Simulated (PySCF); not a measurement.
# Run report: C, atomic calculation

- system: C, configuration 1s2 2s2 2p1 3s1, multiplicity 3.
- method: unrestricted PBE, aug-cc-pVQZ plus 1 even-tempered diffuse shell per l, non-relativistic, point nucleus (PySCF)

## Input file
```python
from pyscf import gto, scf, dft, mp, cc
import basis_set_exchange as bse
mol = gto.M(atom="C 0 0 0", charge=0, spin=2, symmetry="D2h",
            basis=gto.basis.parse(bse.get_basis("aug-cc-pVQZ", elements=["C"], fmt="nwchem", augment_diffuse=1)))
mf = dft.UKS(mol, xc="PBE")
mf.irrep_nelec = {'Ag': (3, 2), 'B2u': (1, 0)}
mf.kernel()
```

The script is an equivalent of what the driver set up; the driver started from orbitals of its own, so the log can be shorter than this script's would be, and it computed the properties (radii, ⟨L²⟩, response) afterwards. It held the occupations shell by shell, which the script's counts by irreducible representation don't always enforce.

Hardware: 1 CPU thread, shared host.

## Output (extracts)
```
damping factor = 0
level_shift factor = 0
DIIS = <class 'pyscf.scf.diis.CDIIS'>
diis_start_cycle = 1
diis_space = 10
diis_damp = 0
SCF conv_tol = 1e-09
SCF conv_tol_grad = None
number electrons alpha = 4  beta = 2
XC functionals = PBE
    J. P. Perdew, K. Burke, and M. Ernzerhof.,  Phys. Rev. Lett. 77, 3865 (1996)
    J. P. Perdew, K. Burke, and M. Ernzerhof.,  Phys. Rev. Lett. 78, 1396 (1997)
    J. P. Perdew, K. Burke, and M. Ernzerhof.,  Phys. Rev. Lett. 77, 3865 (1996)
    J. P. Perdew, K. Burke, and M. Ernzerhof.,  Phys. Rev. Lett. 78, 1396 (1997)
cycle= 1 E= -37.5157943299693  delta_E= -0.00455  |g|= 0.009  |ddm|= 0.453
cycle= 2 E= -37.5158547068016  delta_E= -6.04e-05  |g|= 0.00176  |ddm|= 0.0351
cycle= 3 E= -37.5158592326978  delta_E= -4.53e-06  |g|= 0.000676  |ddm|= 0.0101
cycle= 4 E= -37.5158598316288  delta_E= -5.99e-07  |g|= 0.00011  |ddm|= 0.0029
cycle= 5 E= -37.5158599294583  delta_E= -9.78e-08  |g|= 2.89e-05  |ddm|= 0.00131
cycle= 6 E= -37.5158599367592  delta_E= -7.3e-09  |g|= 4.86e-07  |ddm|= 0.000466
cycle= 7 E= -37.5158599367597  delta_E= -4.69e-13  |g|= 3.29e-08  |ddm|= 3.65e-06
converged SCF energy = -37.5158599367597  <S^2> = 2.0020021  2S+1 = 3.0013344
```

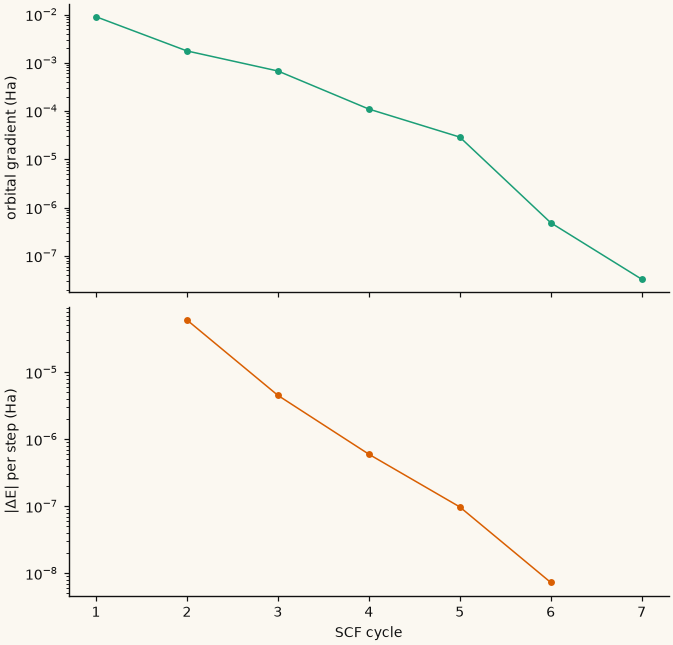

**Figure 1.** Convergence: orbital gradient and change of the energy from step to step (the smallest changes aren't drawn) against the SCF cycle. The residual falls at every step. It goes from 0.0090 to 3.3×10⁻⁸ in 7 steps.

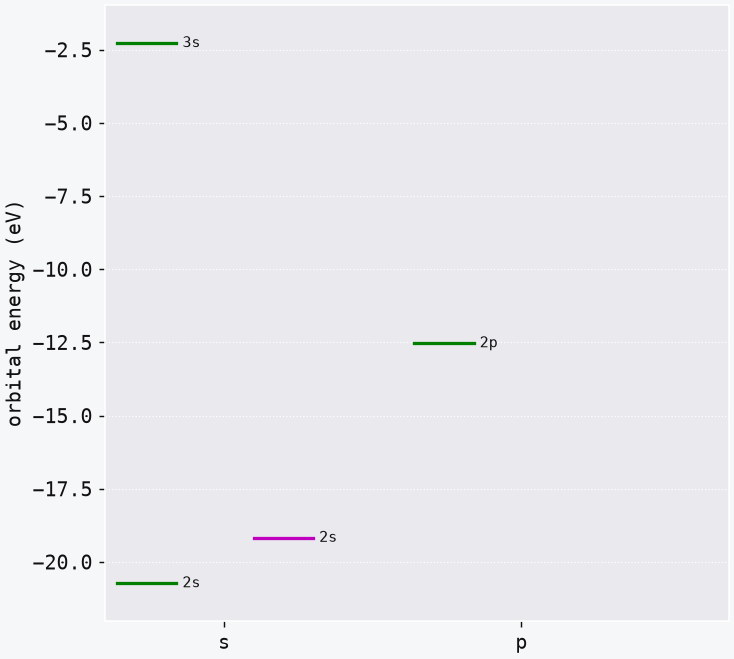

**Figure 2.** Orbital energies of the mean field, from the top down to −20.7 eV, by angular momentum, α spin at the left of each column and β at the right; ×n counts the orbitals under one label. Empty levels that the record names by l alone aren't drawn. The highest filled orbital is 3s α at −2.28 eV, the lowest empty one p α at −11.7 eV.

## Key numbers

```
      quantity                  value
       outcome              converged
  total energy     −37.515860 hartree
kinetic energy      37.395163 hartree
          ⟨S²⟩                  2.002
          ⟨L²⟩                   2.02
SCF iterations                      7
      CPU time  8 s (integrals apart)
```

## Notes

The driver held the occupations shell by shell, and empty p levels lie below the filled 3s. This is not the ground configuration of the species. Limits: unstable response matrix: no polarizability.
